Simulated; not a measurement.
# RbZnCl3 (model cell, started as cubic perovskite with Zn in the octahedra): phonon inputs changed

Which inputs matter for the phonons of RbZnCl3 (model cell, started as cubic perovskite with Zn in the octahedra), and which break the run?

Main program and level: unnamed code; DFT PBEsol, scalar-relativistic, plane waves, PAW; PAW set soft_1.

The structure was built from a prototype and need not be the compound's stable phase.

### Step 1. Starting point

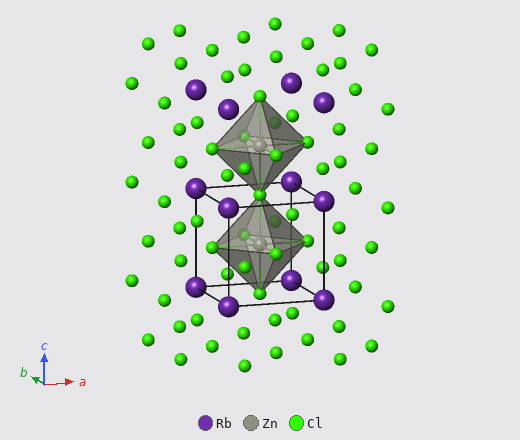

The cell as given, slightly off an axis (rubidium purple, zinc grey, chlorine green). 1×1×2 cells are drawn. Some periodic images of atoms are drawn too.

### Step 2. Zone-centre response

The cell comes from relaxations at this level that are not shown. The zone centre comes first: it holds the modes that light can see, as far as symmetry allows. The response to a homogeneous field gives the Born charges and the dielectric tensor.

The input, input.yaml:

```yaml
crystal:
  lattice:
    - [4.8983615262, 0.0, 0.0]
    - [0.0, 4.8983615262, 0.0]
    - [0.0, 0.0, 4.8983615262]
  atoms:
    - { symbol: Rb, position: [0.0, 0.0, 0.0] }
    - { symbol: Zn, position: [0.5, 0.5, 0.5] }
    - { symbol: Cl, position: [0.5, 0.5, 0.0] }
    - { symbol: Cl, position: [0.5, 0.0, 0.5] }
    - { symbol: Cl, position: [0.0, 0.5, 0.5] }
kpoints:
  mp_grid: { grid: [8, 8, 8] }
hamiltonian:
  xc: pbesol
  pseudopotentials: { kind: paw, paw: { folder: soft_1 }, xc_functional: pbe }
scf:
  occupations: { method: fixed }
output:
  eigenvalues: true
phonons:
  method: dfpt
  dielectric: true
  rigid_motions: translations
```

The run is started by

```bash
$ dft run input.yaml --threads 4 --pin off --max-ram 16384MiB --backend cpu --events-out ev --progress --plain --runs-dir out
```

Numbers of over 12 decimals in the logs are rounded to 6 here.

Output:

```text
Engine: dft, aarch64-unknown-linux-gnu
Pseudopotentials: kind: paw
Pseudopotential: Rb, paw, valence charge 9, recommended cutoff 420 eV (normal), soft_1/Rb.paw
Pseudopotential: Zn, paw, valence charge 12, recommended cutoff 420 eV (normal), soft_1/Zn.paw
Pseudopotential: Cl, paw, valence charge 7, recommended cutoff 420 eV (normal), soft_1/Cl.paw
Functional definition: PBEsol
  exchange = pbesol_x
  correlation = pbesol_c
Crystal: 5 atoms, lattice volume = 117.531 Å³
Basis set: ecut = 420 eV, 2301 PW (Γ), exchange–correlation on 72×72×72 points (8 copies of the dense FFT grid, shifted against one another)
Bands: 26, of which v1, the nominal top of the filled ones, is band 21 counted from 1 (20 counted from 0)
Symmetry: 48 space group operations
k-points: 170 of 512 (irreducible under 2 space group operations, time reversal used)
Non-local potential: Rb, projectors of the file, l = 0: 3, l = 1: 2, l = 2: 2
Non-local potential: Zn, projectors of the file, l = 0: 2, l = 1: 2, l = 2: 3, l = 3: 1
Non-local potential: Cl, projectors of the file, l = 0: 2, l = 1: 2, l = 2: 1
PAW form: soft (Blöchl's): semilocal exchange-correlation on the pseudo side does not see the compensation charge
PAW frozen core: Rb, regenerated for the run's functional, and the local potential with it (the file was generated under x = pbe(κ = 0.804, μ = 0.219515), c = pbe(β = 0.066725))
PAW frozen core: Zn, regenerated for the run's functional, and the local potential with it (the file was generated under x = pbe(κ = 0.804, μ = 0.219515), c = pbe(β = 0.066725))
PAW frozen core: Cl, regenerated for the run's functional, and the local potential with it (the file was generated under x = pbe(κ = 0.804, μ = 0.219515), c = pbe(β = 0.066725))
PAW one-centre angular grid: Rb, 110 points (default); XC on 64 Gauss nodes
PAW one-centre angular grid: Zn, 590 points (default); XC on 64 Gauss nodes
PAW one-centre angular grid: Cl, 110 points (default); XC on 64 Gauss nodes
Initial density: superposition of atomic densities (chi_scale 0.1, normalization cell, long waves kept (reshape's long-wave potential 0.00 eV rms))
Initial wavefunctions: pseudopotential atomic-orbital guess
Functional: x = pbesol(κ = 0.804, μ = 0.123457), c = pbesol(β = 0.046)
SCF iter   1: F=—  HF=-9689.395155 eV  |F-HF|=—  |Δ(HF+E_count)|=         —  Δρ=6.15e-2  dr2=4.27e0  ethr=3.10e-3  ⟨swp⟩=5.0  Hψ=20478  notcnv=0  defer=346
preconditioner: auto → Resta (q_TF=auto, 2.298 Å⁻¹)  ε∞=3.9  [insulator: Δε(μ)=1.220 eV  Ē_g=12.636 eV  n_scr=26 (ndim 8)  ℏωp=21.7 eV  f_vac=0.000  ε∞_Penn≈3.9]
SCF iter   2: F=—  HF=-9687.967510 eV  |F-HF|=—  |Δ(HF+E_count)|=    1.43e0  Δρ=1.51e-2  dr2=7.29e-1  ethr=3.10e-3  ⟨swp⟩=3.0  Hψ=9995  notcnv=0  defer=246
SCF iter   3: F=—  HF=-9687.637993 eV  |F-HF|=—  |Δ(HF+E_count)|=   3.30e-1  Δρ=1.13e-2  dr2=2.36e-1  ethr=1.74e-3  ⟨swp⟩=2.7  Hψ=8818  notcnv=0  defer=479
SCF iter   4: F=—  HF=-9687.542349 eV  |F-HF|=—  |Δ(HF+E_count)|=   9.56e-2  Δρ=5.57e-3  dr2=4.73e-2  ethr=5.62e-4  ⟨swp⟩=2.8  Hψ=9318  notcnv=0  defer=495
SCF iter   5: F=—  HF=-9687.528357 eV  |F-HF|=—  |Δ(HF+E_count)|=   1.40e-2  Δρ=1.22e-3  dr2=1.72e-3  ethr=1.13e-4  ⟨swp⟩=3.3  Hψ=7308  notcnv=0  defer=499
SCF iter   6: F=—  HF=-9687.528383 eV  |F-HF|=—  |Δ(HF+E_count)|=   2.58e-5  Δρ=5.98e-4  dr2=2.53e-4  ethr=4.08e-6  ⟨swp⟩=2.2  Hψ=9201  notcnv=0  defer=500
SCF iter   7: F=—  HF=-9687.528510 eV  |F-HF|=—  |Δ(HF+E_count)|=   1.27e-4  Δρ=1.11e-4  dr2=7.88e-6  ethr=6.03e-7  ⟨swp⟩=2.0  Hψ=7275  notcnv=0  defer=489
SCF iter   8: F=—  HF=-9687.528518 eV  |F-HF|=—  |Δ(HF+E_count)|=   7.91e-6  Δρ=3.45e-5  dr2=6.42e-7  ethr=1.88e-8  ⟨swp⟩=2.0  Hψ=6345  notcnv=0  defer=487
SCF iter   9: F=—  HF=-9687.528518 eV  |F-HF|=—  |Δ(HF+E_count)|=   1.92e-7  Δρ=3.63e-6  dr2=1.23e-8  ethr=1.53e-9  ⟨swp⟩=3.0  Hψ=7611  notcnv=0  defer=428
SCF iter  10: F=—  HF=-9687.528518 eV  |F-HF|=—  |Δ(HF+E_count)|=   6.23e-9  Δρ=4.80e-7  dr2=2.12e-10  ethr=2.93e-11  ⟨swp⟩=2.1  Hψ=7154  notcnv=0  defer=428
SCF iter  11: F=-9687.528518 eV  HF=-9687.528518 eV  |F-HF|=5.46e-12  |Δ(HF+E_count)|=  3.49e-10  Δρ=8.00e-8  dr2=7.29e-12  ethr=1.00e-12  ⟨swp⟩=16.6  Hψ=34215  notcnv=0
SCF 1 converged in 11 iterations: F = -9687.528518 eV  dr2 = 7.29e-12
  greatest PAW one-centre occupation: 0.988 electrons in one spin orbital (limit 2), on the Zn atom at site 1 (counted from 0), in its partial waves of l = 2
DFPT response loops at Γ: preconditioner auto → Resta (q_TF=auto, 2.298 Å⁻¹)  ε∞=6.4 (no band partly filled); β = 1.00, the filter's whole step (`scf.mixing.beta` (0.50) is not read by the response loops at its default; to damp them type it under 1.00, their step now; it binds the ground state too); Broyden in place of MSR1
── the response to a field inside a basis, on 8×8×8 k-points: an SCF that follows is theirs, and a resumed run solves both again ──
Bands: 22, of which v1, the nominal top of the filled ones, is band 21 counted from 1 (20 counted from 0)
k-points: 20 of 512
Initial density: handed on by an earlier stage of this run
Initial wavefunctions: pseudopotential atomic-orbital guess (no wavefunctions were taken with the density)
Eigensolver: Dense (20 Hₖ)
SCF iter   1: F=—  HF=-9687.519827 eV  |F-HF|=—  |Δ(HF+E_count)|=         —  Δρ=1.86e-4  dr2=1.23e-5  ethr=1.00e-1
preconditioner: auto → Resta (q_TF=auto, 2.298 Å⁻¹)  ε∞=5.9  [insulator: Δε(μ)=1.817 eV  Ē_g=9.808 eV  n_scr=26 (ndim 8)  ℏωp=21.7 eV  f_vac=0.020  ε∞_Penn≈5.9]
SCF iter   2: F=—  HF=-9687.519828 eV  |F-HF|=—  |Δ(HF+E_count)|=   3.42e-7  Δρ=2.07e-4  dr2=2.21e-5  ethr=2.93e-8
SCF iter   3: F=—  HF=-9687.519828 eV  |F-HF|=—  |Δ(HF+E_count)|=   9.63e-8  Δρ=4.62e-5  dr2=7.85e-7  ethr=2.93e-8
SCF iter   4: F=-9687.519825 eV  HF=-9687.519825 eV  |F-HF|=1.07e-7  |Δ(HF+E_count)|=   2.86e-6  Δρ=9.04e-6  dr2=2.06e-8  ethr=1.87e-9
SCF 1 converged in 4 iterations: F = -9687.519825 eV  dr2 = 2.06e-8
DFPT response loops at Γ: preconditioner auto → Resta (q_TF=auto, 2.298 Å⁻¹)  ε∞=5.7 (no band partly filled); β = 1.00, the filter's whole step (`scf.mixing.beta` (0.50) is not read by the response loops at its default; to damp them type it under 1.00, their step now; it binds the ground state too); Broyden in place of MSR1
SCF converged after 11 iterations
Free energy (F): -9687.528518 eV
Harris-Foulkes:  -9687.528518 eV  (|F-HF|=5.46e-12)
Internal energy: -9687.528518 eV  (E = F + TS)
E sigma→0 (E₀):  -9687.528518 eV
Fermi energy:    3.512058 eV
--- Per-component energies (eV) ---
  E_band       = -110.725508
  E_kinetic    = 785.924104
  E_local      = -3498.510017  (includes V_loc(G=0)·N_el)
  E_nonlocal   = 1109.499778
  E_hartree    = 1247.316660
  E_xc         = -519.631631
  E_vxc        = -528.109862  (∫ρ·V_xc dr)
  E_paw        = -6360.854804  (= ΣΔE_a)
  E_vpaw       = -474.162994  (= ΣTr[D̂ρ^β])
  E_aug_tail   = 0.000089  (compensation charges beyond the density's cutoff)
  E_ewald      = -2452.429020
  E_core_change = 1.156324  (= ΣΔE_core)
  E_smearing   = -0.000000  (= −TS)
  E_closure    = -0.000000  (closes the sum)
  Σ components = -9687.528518   (vs F -9687.528518, Δ=0.00e0)
--- Band table (eV; the first three rows and the last of 170) ---
  k-point 0: bands = [... 17 lower, 2.6780, 3.0634, 3.0634, 3.0634, 4.9971, 9.2690, 10.1940, 10.1940, ... 1 higher]
  k-point 1: bands = [... 17 lower, 2.6500, 2.8214, 3.0263, 3.0263, 5.3964, 9.5023, 10.3445, 10.3922, ... 1 higher]
  k-point 2: bands = [... 17 lower, 2.5835, 2.5835, 2.9371, 2.9371, 6.3178, 10.1164, 10.7597, 10.9171, ... 1 higher]
  k-point 169: bands = [... 17 lower, 3.4726, 3.5121, 3.5121, 3.5121, 9.6772, 9.6772, 9.6772, 10.5868, ... 1 higher]
--- Phonons (Γ-DFPT): 4 representative perturbations + reference, on 170 of 512 k-points (Σ response iterations 13) ---
  k mesh reduced under 2 symmetry operations, with k and −k counted as one. Each operation leaves every solved perturbation unchanged. A smaller set is not considered because the run solves the response to a homogeneous field
  ASR residual: 1.395e-4 → 0.000e0 eV/Å²; symmetrization residual: 8.570e-6 eV/Å²
  ASR residual per site (eV/Å²): 1.40e-4 4.10e-5 3.85e-5 3.85e-5 3.85e-5
  Γ frequencies (cm⁻¹): 0.00 0.00 0.00 54.06 54.06 54.06 79.58 79.58 79.58 96.27 96.27 96.27 218.36 218.36 218.36
  ε∞ (high-frequency dielectric tensor):
        3.747636     0.000000     0.000000
        0.000000     3.747636     0.000000
        0.000000     0.000000     3.747636
  ε⁰ (static dielectric tensor: ions relaxed, cell fixed):
       23.660868     0.000000    -0.000000
        0.000000    23.660868     0.000000
       -0.000000     0.000000    23.660868
  ε⁰ − ε∞ (ionic part):
       19.913232     0.000000    -0.000000
        0.000000    19.913232     0.000000
       -0.000000     0.000000    19.913232
  softest optical mode at Γ: 54.06 cm⁻¹; the repairs (sum rule, projections) moved no ω² at Γ by more than (1.20 cm⁻¹)²
  Born effective charges Z* (e; rows j = field, columns β = displacement):
    site 0:
         1.28931   -0.00000   -0.00000
         0.00000    1.28931    0.00000
        -0.00000    0.00000    1.28931
    site 1:
         2.82193   -0.00000   -0.00000
         0.00000    2.82193    0.00000
         0.00000    0.00000    2.82193
    site 2:
        -0.83204    0.00000    0.00000
        -0.00000   -0.83204    0.00000
         0.00000    0.00000   -2.44716
    site 3:
        -0.83204    0.00000   -0.00000
         0.00000   -2.44716    0.00000
         0.00000    0.00000   -0.83204
    site 4:
        -2.44716   -0.00000    0.00000
        -0.00000   -0.83204    0.00000
         0.00000    0.00000   -0.83204
  Z* charge neutrality: 3.668e-4 e pre-enforcement
  solved inside a basis spanned on kpoints, on 8×8×8 k-points, its susceptibility summed on 12×12×12: ε∞ is read to err by 8.3e-3, Z* by 1.3e-2 e (field_mesh: kpoints solves on kpoints); Z* is corrected for what the basis lacks
  optical modes at Γ without the LO–TO term, one row a degenerate level:
      ω (cm⁻¹)  modes    IR ((D/Å)²/amu)
         54.06      3             3.6070
         79.58      3            11.8757
         96.27      3             0.0000
        218.36      3             8.6889
  optical modes at Γ + LO–TO along q̂ = [1.0000, 0.0000, 0.0000]:
      ω (cm⁻¹)  modes    IR ((D/Å)²/amu)
         54.06      2             2.4047
         60.14      1             0.0141
         79.58      2             7.9171
         96.27      3             0.0000
        147.81      1             1.7668
        218.36      2             5.7926
        265.49      1             6.2763
  optical modes at Γ + LO–TO along q̂ = [0.0000, 1.0000, 0.0000]:
      ω (cm⁻¹)  modes    IR ((D/Å)²/amu)
         54.06      2             2.4047
         60.14      1             0.0141
         79.58      2             7.9171
         96.27      3             0.0000
        147.81      1             1.7668
        218.36      2             5.7926
        265.49      1             6.2763
  optical modes at Γ + LO–TO along q̂ = [0.0000, 0.0000, 1.0000]:
      ω (cm⁻¹)  modes    IR ((D/Å)²/amu)
         54.06      2             2.4047
         60.14      1             0.0141
         79.58      2             7.9171
         96.27      3             0.0000
        147.81      1             1.7668
        218.36      2             5.7926
        265.49      1             6.2763
```

Wall time 1.7 min (4 threads of Arm Neoverse V2, shared host); peak memory 2.3 GiB; 6.1 min of CPU time.

Reading the cycles: dr2 is the Hartree energy of the density residual (eV), the measure of convergence; HF is the Harris–Foulkes estimate of the energy, which meets the free energy F at convergence.

This step gave:

* gap on the k-mesh: 1.485 eV
* volume per atom: 23.51 Å³
* sum-rule residual before enforcement: 1.40e-4 eV/Å²
* miss of the charge sum rule: 3.67e-4 e
* estimated error of the dielectric tensor: 0.008320
* estimated error of the Born charges: 0.01291 e
* point group: m-3m
* highest optical mode at the zone centre (no LO-TO term): 218.4 cm⁻¹
* lowest optical zone-centre mode: 54.06 cm⁻¹
* mean high-frequency dielectric constant: 3.748
* largest Born charge (third of the trace): 2.822 e
* mean static dielectric constant: 23.66
* top of the zone-centre spectrum with the field: 265.5 cm⁻¹

Without the LO-TO term. Patterns of degenerate modes are one choice out of their space. Modes at Γ, with each element's share of the kinetic energy:

```csv
mode,frequency (cm⁻¹),symmetry,Rb %,Zn %,Cl %
1,0.0,acoustic,33,25,41
2,0.0,acoustic,33,25,41
3,0.0,acoustic,33,25,41
4,54.1,T1u,26,65,9
5,54.1,T1u,26,65,9
6,54.1,T1u,26,65,9
7,79.6,T1u,41,4,55
8,79.6,T1u,41,4,55
9,79.6,T1u,41,4,55
10,96.3,T2u,0,0,100
11,96.3,T2u,0,0,100
12,96.3,T2u,0,0,100
13,218.4,T1u,0,5,94
14,218.4,T1u,0,5,94
15,218.4,T1u,0,5,94
```

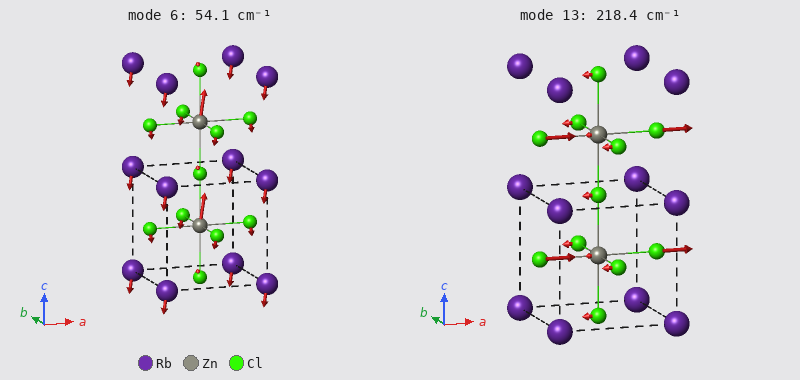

Displacement patterns of modes 6 and 13 at Γ; arrows are exaggerated. 1×1×2 cells are drawn. Some periodic images of atoms are drawn too.

Before it was imposed, the acoustic sum rule was missed by 1.4e-4 eV/Å² and the charge sum rule by 3.7e-4 e. Small misses are needed for a sound result but don't prove that mesh and cutoff are converged. The lowest optical mode is real, 54.1 cm⁻¹.

### Step 3. Phonons on a q mesh

Stability and thermal properties need the whole zone. Linear response on a 2×2×2 q mesh gives force constants as far as a supercell of that size would, and the tensors from the zone-centre run are typed in so that the long-range dipole term is interpolated apart.

input.yaml, the sections that differ from step 2:

```yaml
phonons:
  method: dfpt
  qmesh: [2, 2, 2]
  temperatures: { t_max: 1000, t_step: 50 }
  qpath:
    path:
      - [[0.0, 0.0, 0.0], [0.0, 0.5, 0.0], [0.5, 0.5, 0.0], [0.0, 0.0, 0.0], [0.5, 0.5, 0.5], [0.0, 0.5, 0.0]]
      - [[0.5, 0.5, 0.5], [0.5, 0.5, 0.0]]
    npoints: 10
  non_analytic_term:
    high_frequency_dielectric_tensor: [[3.7476, 0.0, 0.0], [0.0, 3.7476, 0.0], [0.0, 0.0, 3.7476]]
    born_effective_charges:
      - { species: Rb, tensor: [[1.2893, 0.0, 0.0], [0.0, 1.2893, 0.0], [0.0, 0.0, 1.2893]] }
      - { species: Zn, tensor: [[2.8219, 0.0, 0.0], [0.0, 2.8219, 0.0], [0.0, 0.0, 2.8219]] }
      - { species: Cl, tensor: [[-0.832, 0.0, 0.0], [0.0, -0.832, 0.0], [0.0, 0.0, -2.4472]] }
      - { species: Cl, tensor: [[-0.832, 0.0, 0.0], [0.0, -2.4472, 0.0], [0.0, 0.0, -0.832]] }
      - { species: Cl, tensor: [[-2.4472, 0.0, 0.0], [0.0, -0.832, 0.0], [0.0, 0.0, -0.832]] }
    source: "zone-centre run at this cell"
# crystal, kpoints, hamiltonian, scf, output: as in step 2
```

Output:

```text
[...]
Crystal: 5 atoms, lattice volume = 117.531 Å³
Basis set: ecut = 420 eV, 2301 PW (Γ), exchange–correlation on 72×72×72 points (8 copies of the dense FFT grid, shifted against one another)
Bands: 26, of which v1, the nominal top of the filled ones, is band 21 counted from 1 (20 counted from 0)
Symmetry: 48 space group operations
k-points: 35 of 512
[...]
SCF iter   1: F=—  HF=-9689.395123 eV  |F-HF|=—  |Δ(HF+E_count)|=         —  Δρ=6.15e-2  dr2=4.27e0  ethr=3.10e-3  ⟨swp⟩=5.0  Hψ=4207  notcnv=0  defer=72
[...]
SCF iter  11: F=-9687.528518 eV  HF=-9687.528518 eV  |F-HF|=3.64e-12  |Δ(HF+E_count)|=  3.42e-10  Δρ=8.13e-8  dr2=7.36e-12  ethr=1.00e-12  ⟨swp⟩=15.0  Hψ=7569  notcnv=0
SCF 1 converged in 11 iterations: F = -9687.528518 eV  dr2 = 7.36e-12
[...]
NSCF: frozen V_eff on 35 k-points
[...]
DFPT response loops at q = (0, 0, 0) (fractional): preconditioner auto → Resta (q_TF=auto, 2.298 Å⁻¹)  ε∞=6.4 (no band partly filled); β = 1.00, the filter's whole step (`scf.mixing.beta` (0.50) is not read by the response loops at its default; to damp them type it under 1.00, their step now; it binds the ground state too); Broyden in place of MSR1
[...]
SCF converged after 11 iterations
Free energy (F): -9687.528518 eV
[...]
Internal energy: -9687.528518 eV  (E = F + TS)
E sigma→0 (E₀):  -9687.528518 eV
Fermi energy:    3.512058 eV
[...]
--- Band table (eV; the first three rows and the last of 35) ---
  k-point 0: bands = [... 17 lower, 2.6780, 3.0634, 3.0634, 3.0634, 4.9971, 9.2690, 10.1940, 10.1940, ... 1 higher]
  k-point 1: bands = [... 17 lower, 2.6500, 2.8214, 3.0263, 3.0263, 5.3964, 9.5023, 10.3445, 10.3922, ... 1 higher]
  k-point 2: bands = [... 17 lower, 2.5835, 2.5835, 2.9371, 2.9371, 6.3178, 10.1164, 10.7597, 10.9171, ... 1 higher]
  k-point 34: bands = [... 17 lower, 3.4726, 3.5121, 3.5121, 3.5121, 9.6772, 9.6772, 9.6772, 10.5868, ... 1 higher]
--- Phonons (Γ-DFPT): 4 representative perturbations + reference (Σ response iterations 13) ---
  ASR residual: 1.428e-4 → 0.000e0 eV/Å²; symmetrization residual: 7.997e-6 eV/Å²
  ASR residual per site (eV/Å²): 1.43e-4 3.54e-5 3.60e-5 3.60e-5 3.60e-5
[...]
--- Phonons (arbitrary-q DFPT): 4 irreducible q on the 2×2×2 mesh ---
  q = [0.0000, 0.0000, 0.0000] (star 1, of the zone-centre solve; hermiticity 3.30e-6, symmetrization 1.33e-12): -0.00 0.00 0.00 54.06 54.06 54.06 79.58 79.58 79.58 96.27 96.27 96.27 218.36 218.36 218.36
  q = [0.0000, 0.0000, -0.5000] (star 3, 9 solved perturbations in 975 linear systems a pass and spin channel, the states on 125 of 512 k-point pairs; hermiticity 2.57e-6, symmetrization 5.16e-13): 54.13 54.13 54.29 54.29 75.26 82.76 82.76 101.65 107.58 107.58 120.46 161.38 215.78 215.78 239.32
[...]
sum rule: each row above includes the acoustic sum rule's correction from the zone centre's row sums; it moved no ω² by more than (0.67 cm⁻¹)²
  mesh force constants: q→R imaginary residual 6.37e-18; ASR residual 1.428e-4 → 0.000e0 eV/Å²; symmetrization residual 4.441e-15 eV/Å²
  interpolated dispersion: 63 rows × 15 modes
  density of states and harmonic sums: on the 14×14×14 q-mesh, interpolated from the force constants of a 2×2×2 supercell (with the dipole–dipole term of supplied tensors)
  largest difference from the sums on the solved wave vectors: F 4.44e-2 eV, S 9.82e-5 and C_V 5.36e-5 eV/K
  zero-point energy: 0.105224 eV/cell   skipped modes (ω ≤ 0): 5, of them read as no rigid motion or as one in doubt: 2 (7.289e-4 modes/cell left out, lowest -0.46 cm⁻¹)   left out of the sums: 1.21e-4 of the cell's modes: C_V's classical limit lies that fraction below 3 k_B per atom; for a crystal, a wire or a layer, F and S can be off by more, and a phonons.interpolated_qmesh denser along its periods is the remedy for the sampling
```

Elapsed: 3.4 min, on 4 threads; peak memory 1.2 GiB.

Numbers from this step:

* sum-rule residual before enforcement: 1.43e-4 eV/Å²
* lowest frequency on the path: -0.4558 cm⁻¹
* highest frequency on the path or at a solved wavevector: 298.5 cm⁻¹
* mean frequency: 113.2 cm⁻¹
* Debye temperature (second moment): 241 K
* logarithmic mean frequency: 97.5 cm⁻¹
* lowest mode on the q mesh (acoustic modes at Γ apart): -0.46 cm⁻¹
* zero-point energy per atom: 21.04 meV
* heat capacity at 300 K: 24.17 J/(mol atoms K)
* vibrational entropy at 300 K: 44.30 J/(mol atoms K)
* edges of the widest gap between branches, on path and mesh: 218.4, 239.3 cm⁻¹

Frequencies (cm⁻¹) solved at each irreducible wavevector; negative means imaginary. Frequencies by wavevector, by row:

```csv
q in reciprocal lattice units,star,mode 1,mode 2,mode 3,mode 4,mode 13,mode 14,mode 15
0 0 0,1,0,0,0,54.1,218.4,218.4,218.4
0 0 -0.5,3,54.1,54.1,54.3,54.3,215.8,215.8,239.3
0 -0.5 -0.5,3,19.2,26.2,58,62.5,159.5,213.3,273.4
-0.5 -0.5 -0.5,1,-0.5,-0.5,12.2,12.2,161.9,161.9,298.5
```

Symmetry leaves 4 wavevectors to solve. The lowest mode among them, the acoustic zeros apart, lies at q = (-0.5, -0.5, -0.5) and is slightly imaginary, 0.5i cm⁻¹, too near zero to call.

(Continued in part 2 of 2.)

[Logs are printed without paths, hosts, clocks, repeated set-up lines and the standing remarks that a program may print on its own settings, such as how far it seeks lower states.]

[Hosts, paths, dates, database ids (printed as entryN), source tags and the programs' standing remarks are cut or masked in the printed files.]
